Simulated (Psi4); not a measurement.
# wB97X/def2-SVPD run of C3H3N (SMILES [H]/N=C\C#C)

What is the vertical ionisation energy of C3H3N at wB97X/def2-SVPD? 

The calculation is run with Psi4 1.11.

## Step 1: The system as given

C3H3N: 7 atoms, total charge 0, spin state singlet. As SMILES, `[H]/N=C\C#C`. The shape is that of a PBE0-D4/def2-TZVP optimisation.

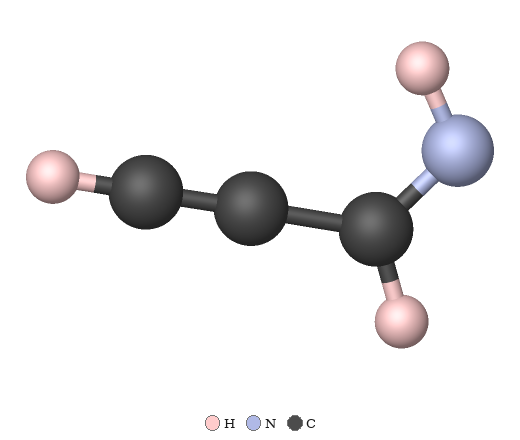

Viewed from a chosen angle; hydrogen pink, nitrogen light blue, carbon dark grey.

## Step 2: Energy and forces at wB97X/def2-SVPD

Input file c3h3n.json:

```json
{
 "schema_name": "qcschema_input",
 "schema_version": 1,
 "molecule": {
  "schema_name": "qcschema_molecule",
  "schema_version": 2,
  "symbols": ["H", "N", "C", "C", "C", "H", "H"],
  "geometry": [0.08122043, -3.63135441, 0.52305729, 1.08067768, -2.6737357, 1.86789979, 0.98343237, -0.31237173, 1.46317714, -0.32248176, 0.90003876, -0.56884536, -1.41421434, 1.9368181, -2.27022248, 1.9775417, 0.93934506, 2.76774957, -2.38615718, 2.84125992, -3.78279706],
  "molecular_charge": 0,
  "molecular_multiplicity": 1,
  "fix_symmetry": "c1"
 },
 "driver": "gradient",
 "model": {
  "method": "wb97x",
  "basis": "def2-SVPD"
 },
 "keywords": {
  "puream": true,
  "e_convergence": 1e-09,
  "d_convergence": 1e-08,
  "scf_type": "pk",
  "dft_radial_points": 99,
  "dft_spherical_points": 590
 }
}
```

Launch:

```console
$ psi4 --qcschema c3h3n.json -n 1 --memory 2200MB
```

stdout:

```text
[...]
  Running in c1 symmetry.
[...]
  Nuclear repulsion =   90.646063328634895
[...]
  Multiplicity = 1
[...]
  Nalpha       = 14
  Nbeta        = 14
[...]
    Number of basis functions: 104
[...]
   @RKS iter   1:  -170.48291269189556   -7.91297e-01   4.68869e-03 ADIIS/DIIS
[...]
   @RKS iter  13:  -170.60486419421406   -2.30216e-12   2.79502e-09 DIIS
[...]
    Orbital Energies [Eh]
    ---------------------
    Doubly Occupied:
       1A    -14.416975     2A    -10.350283     3A    -10.302776
       4A    -10.298871     5A     -1.051334     6A     -0.901645
       7A     -0.782677     8A     -0.681832     9A     -0.637446
      10A     -0.570729    11A     -0.494910    12A     -0.416381
      13A     -0.393479    14A     -0.392109
[...]
  @RKS Final Energy:  -170.60486419421406
   => Energetics <=
    Nuclear Repulsion Energy =             90.6460633286348951
    One-Electron Energy =                -407.9655440497085124
    Two-Electron Energy =                 163.4942630668417110
    DFT Exchange-Correlation Energy =     -16.7796465399821670
    Empirical Dispersion Energy =           0.0000000000000000
    VV10 Nonlocal Energy =                  0.0000000000000000
    Total Energy =                       -170.6048641942140591
[...]
 Multipole Moments:
 ------------------------------------------------------------------------------------
     Multipole            Electronic (a.u.)      Nuclear  (a.u.)        Total (a.u.)
 ------------------------------------------------------------------------------------
 L = 1.  Multiply by 2.5417464519 to convert [e a0] to [Debye]
 Dipole X            :         -0.0635847           -0.3256763           -0.3892610
 Dipole Y            :          0.2751999            0.2743082            0.5495081
 Dipole Z            :         -0.1231856           -0.5034779           -0.6266635
 Magnitude           :                                                    0.9198861
[...]
  -Total Gradient:
     Atom            X                  Y                   Z
    ------   -----------------  -----------------  -----------------
       1        0.000429258436     0.001738406283     0.000434116442
       2        0.000236029797     0.002209384191     0.000096757406
       3       -0.004526023220     0.004589067521    -0.007103554720
       4       -0.000258969210     0.001089352971    -0.000492430399
       5        0.003020545381    -0.002852357532     0.004704051679
       6       -0.002681117340    -0.003182546381    -0.003530702337
       7        0.003780060042    -0.003613867859     0.005893972167
[...]
```

The result, in JSON:

```text
{
 "driver": "gradient",
 "model": {
  "method": "wb97x",
  "basis": "def2-SVPD"
 },
 "success": true,
 "return_result": [0.00042925843559768473, 0.001738406283034316, 0.0004341164424936095, 0.00023602979696392412, 0.002209384190617003, 9.67574056221221e-05, -0.004526023219813064, 0.004589067520820306, -0.007103554719630124, -0.00025896920960311043, 0.0010893529711508837, -0.0004924303989037315, 0.0030205453805585702, -0.0028523575321773437, 0.004704051679441171, -0.002681117340047043, -0.0031825463813916766, -0.003530702336631303, 0.003780060041978589, -0.0036138678587329665, 0.005893972166971365],
 "properties": {
  "calcinfo_nbasis": 104,
  "calcinfo_nmo": 104,
  "calcinfo_nalpha": 14,
  "calcinfo_nbeta": 14,
  "calcinfo_natom": 7,
  "nuclear_repulsion_energy": 90.6460633286349,
  "return_energy": -170.60486419421406,
  "return_gradient": [0.00042925843559768473, 0.001738406283034316, 0.0004341164424936095, 0.00023602979696392412, 0.002209384190617003, 9.67574056221221e-05, -0.004526023219813064, 0.004589067520820306, -0.007103554719630124, -0.00025896920960311043, 0.0010893529711508837, -0.0004924303989037315, 0.0030205453805585702, -0.0028523575321773437, 0.004704051679441171, -0.002681117340047043, -0.0031825463813916766, -0.003530702336631303, 0.003780060041978589, -0.0036138678587329665, 0.005893972166971365],
  "scf_one_electron_energy": -407.9655440497085,
  "scf_two_electron_energy": 163.4942630668417,
  "scf_xc_energy": -16.779646539982167,
  "scf_dipole_moment": [-0.3892610021180427, 0.5495081122518799, -0.62666345343824],
  "scf_total_energy": -170.60486419421406,
  "scf_total_gradient": [0.00042925843559768473, 0.001738406283034316, 0.0004341164424936095, 0.00023602979696392412, 0.002209384190617003, 9.67574056221221e-05, -0.004526023219813064, 0.004589067520820306, -0.007103554719630124, -0.00025896920960311043, 0.0010893529711508837, -0.0004924303989037315, 0.0030205453805585702, -0.0028523575321773437, 0.004704051679441171, -0.002681117340047043, -0.0031825463813916766, -0.003530702336631303, 0.003780060041978589, -0.0036138678587329665, 0.005893972166971365],
  "scf_iterations": 13
 }
}
```

It took 45 s on 1 thread of Intel Xeon Platinum 8259CL at 2.50GHz (Skylake/Cascade Lake), shared host; peak memory 1.1 GiB.

## Step 3: The doublet cation at the same level

Input file input.inp:

```
memory 2200 MB

molecule {
  1 2
  H
  N 1 r2
  C 2 r3 1 a3
  C 3 r4 2 a4 1 d4
  C 4 r5 2 a5 1 d5
  H 3 r6 2 a6 1 d6
  H 5 r7 6 a7 3 d7

  r2 = 1.021264
  r3 = 1.268845
  a3 = 110.48981
  r4 = 1.430195
  a4 = 126.03564
  d4 = 0.00103
  r5 = 1.202231
  a5 = 155.26072
  d5 = -0.00019
  r6 = 1.091819
  a6 = 118.11207
  d6 = 179.99443
  r7 = 1.065024
  a7 = 162.58373
  d7 = 179.99829
  units angstrom
  symmetry c1
  no_reorient
  no_com
}

set basis def2-SVPD
set reference uks
set puream true
set e_convergence 1e-09
set d_convergence 1e-08
set scf_type pk
set dft_radial_points 99
set dft_spherical_points 590
set maxiter 100

E, wfn = gradient("wb97x", return_wfn=True)
oeprop(wfn, "LOWDIN_CHARGES", "WIBERG_LOWDIN_INDICES", "MULLIKEN_CHARGES", title="WB97X")
print_variables()
```

Launch:

```console
$ psi4 -i input.inp -o input.out -n 1
```

input.out, shortened:

```text
[...]
  Running in c1 symmetry.
[...]
  Nuclear repulsion =   90.646073792628542
[...]
  Multiplicity = 2
[...]
  Nalpha       = 14
  Nbeta        = 13
[...]
    Number of basis functions: 104
[...]
   @UKS iter   1:  -170.13734403851456   -4.45726e-01   3.24180e-03 ADIIS/DIIS
[...]
   @UKS iter  20:  -170.21578066120679   -6.42331e-12   7.98220e-09 DIIS
[...]
   @S^2 Observed:                7.690572886E-01
[...]
  @UKS Final Energy:  -170.21578066120679
   => Energetics <=
    Nuclear Repulsion Energy =             90.6460737926285418
    One-Electron Energy =                -400.4323046419038405
    Two-Electron Energy =                 156.1834478360381695
    DFT Exchange-Correlation Energy =     -16.6129976479696886
    Empirical Dispersion Energy =           0.0000000000000000
    VV10 Nonlocal Energy =                  0.0000000000000000
    Total Energy =                       -170.2157806612067930
  UHF NO Occupations:
  HONO-2 :   12  A 1.9990594
  HONO-1 :   13  A 1.9923443
[...]
 Multipole Moments:
[...]
  -Total Gradient:
     Atom            X                  Y                   Z
    ------   -----------------  -----------------  -----------------
       1       -0.000001148756    -0.044365965612     0.015796906119
       2        0.000005761298     0.061305188784     0.030001800674
       3       -0.000012701540     0.003070662644    -0.038587682190
       4        0.000005515821    -0.033635369815    -0.005439999315
       5       -0.000000732016     0.002190786422     0.002476630770
       6        0.000003275633    -0.000161065760    -0.010587306386
       7        0.000000029390     0.011608100851     0.006334845336
[...]
  Mulliken Charges: (a.u.)
   Center  Symbol    Alpha    Beta     Spin     Total
       1     H     0.43856  0.40366  0.03490  0.15778
       2     N     3.86365  2.89914  0.96451  0.23720
       3     C     2.74246  2.86844 -0.12599  0.38910
       4     C     2.46637  2.34427  0.12210  1.18935
       5     C     3.44555  3.49495 -0.04939 -0.94050
       6     H     0.55679  0.50375  0.05303 -0.06054
       7     H     0.48662  0.48578  0.00084  0.02760
   Total alpha = 14.00000, Total beta = 13.00000, Total charge =  1.00000
  Lowdin Charges: (a.u.)
[...]
```

Wall time 81 s (1 thread of Intel Xeon Platinum 8259CL at 2.50GHz (Skylake/Cascade Lake), shared host); peak memory 1.1 GiB.

## Step 4: What came out

Level: wB97X/def2-SVPD.

| quantity | value |
| --- | --- |
| singlet C3H3N: total energy | -170.60486 Eh |
| singlet C3H3N: dipole moment | 2.34 D |
| singlet C3H3N: HOMO energy | -10.67 eV |
| singlet C3H3N: LUMO energy | 0.57 eV |
| singlet C3H3N: HOMO–LUMO gap | 11.24 eV |
| singlet C3H3N: largest force on an atom | 0.493 eV/Å |
| doublet cation: total energy | -170.21578 Eh |
| doublet cation: HOMO energy (highest over α and β) | -17.06 eV |
| doublet cation: LUMO energy (lowest over α and β) | -10.36 eV |
| doublet cation: ⟨S²⟩ | 0.769 |
| doublet cation: largest force on an atom | 3.510 eV/Å |
| vertical ionisation energy (to the doublet cation) | 10.588 eV |

In words: Removing an electron at fixed nuclei costs 10.59 eV (244 kcal/mol). The largest force (singlet C3H3N) is 0.49 eV/Å: the shape isn't a stationary point for this species at this level. The negative HOMO energy of the first species, 10.67 eV, lies 0.08 eV above that difference.
